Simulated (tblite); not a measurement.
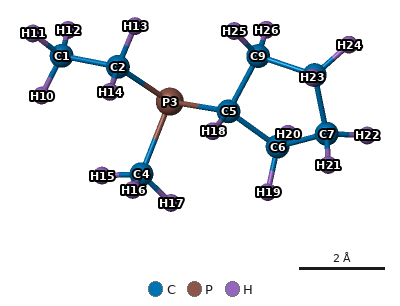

This is the input geometry for a relaxation of C₈H₁₇P. The picture is a ball-and-stick view, seen at a tilt.

Method: tblite 0.8.0, GFN2-xTB geometry optimisation, gas phase.

```xyz
26

C     3.5476   -0.7089    0.1806
C     2.0559   -0.6802    0.5241
P     1.0507    0.1636   -0.7469
C     1.4807    1.9249   -0.4192
C    -0.6185    0.0872    0.0483
C    -1.6912    0.8763   -0.7169
C    -3.0028    0.3339   -0.1779
C    -2.7012   -1.0871    0.3011
C    -1.2122   -1.3193    0.0579
H     3.9539    0.3029    0.1317
H     4.0951   -1.2578    0.9439
H     3.7118   -1.2010   -0.7797
H     1.7064   -1.7170    0.6396
H     1.9262   -0.2055    1.5059
H     2.5149    2.1248   -0.6949
H     1.3629    2.1671    0.6606
H     0.8453    2.5946   -0.9874
H    -0.5563    0.4589    1.0706
H    -1.6054    1.9608   -0.5511
H    -1.6268    0.6975   -1.7896
H    -3.3510    0.9433    0.6763
H    -3.7903    0.3570   -0.9344
H    -2.9365   -1.1796    1.3757
H    -3.3172   -1.8386   -0.2400
H    -0.7766   -1.9488    0.8347
H    -1.0864   -1.8265   -0.8999
```

Q: Where does the relaxation end?

A: The energy falls by 2.22 kcal/mol in 22 geometry steps. The atom that moves furthest after the best rigid fit is H26 (0.063 Å). By element the largest moves are H 0.063 Å, P 0.056 Å, C 0.022 Å. Among the contacts that change: C2–P3 1.827 → 1.867 Å, C4–H16 1.113 → 1.090 Å, P3–C5 1.851 → 1.868 Å, C6–C7 1.518 → 1.532 Å. Among the angles between lasting bonds that change: C5–C9–H26 112.2° → 108.8°, C2–P3–C4 100.9° → 98.4°, C5–C6–H20 111.4° → 108.9°.

History of the run:

```
step  E − E(0), kcal/mol
   0                0.00
   1               -1.49
   2               -1.75
   3               -1.86
   4               -1.93
   5               -2.01
   6               -2.06
   7               -2.10
   8               -2.12
   9               -2.14
  10               -2.16
  11               -2.17
  12               -2.18
  13               -2.19
  14               -2.20
  15               -2.21
  16               -2.21
  17               -2.21
  18               -2.21
  19               -2.22
  20               -2.22
  21               -2.22
  22               -2.22
```

Final geometry:

```xyz
26

C     3.5373   -0.7049    0.1870
C     2.0534   -0.6776    0.5305
P     1.0452    0.1543   -0.8023
C     1.4727    1.9133   -0.4051
C    -0.6125    0.0920    0.0573
C    -1.6790    0.8847   -0.7001
C    -3.0083    0.3388   -0.1681
C    -2.7110   -1.0953    0.3087
C    -1.2119   -1.3149    0.0706
H     3.9444    0.3025    0.1318
H     4.0931   -1.2567    0.9439
H     3.6929   -1.1879   -0.7758
H     1.6858   -1.7033    0.6171
H     1.8889   -0.1721    1.4873
H     2.5058    2.1010   -0.6912
H     1.3436    2.1226    0.6566
H     0.8356    2.5744   -0.9889
H    -0.5203    0.4720    1.0826
H    -1.5916    1.9607   -0.5556
H    -1.5841    0.6737   -1.7680
H    -3.3560    0.9491    0.6664
H    -3.7804    0.3593   -0.9360
H    -2.9430   -1.1966    1.3696
H    -3.3058   -1.8318   -0.2301
H    -0.7681   -1.9569    0.8304
H    -1.0478   -1.7776   -0.9054
```

The end point in the same view:

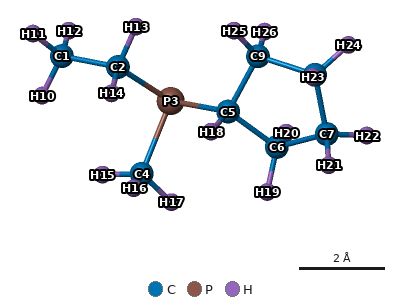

The GFN2-xTB geometry optimisation behind this (26 atoms in its input) needed 0.22 s on one thread of Arm Neoverse V1, with a peak memory of 0.18 GiB. The host was shared, so the time is rough.
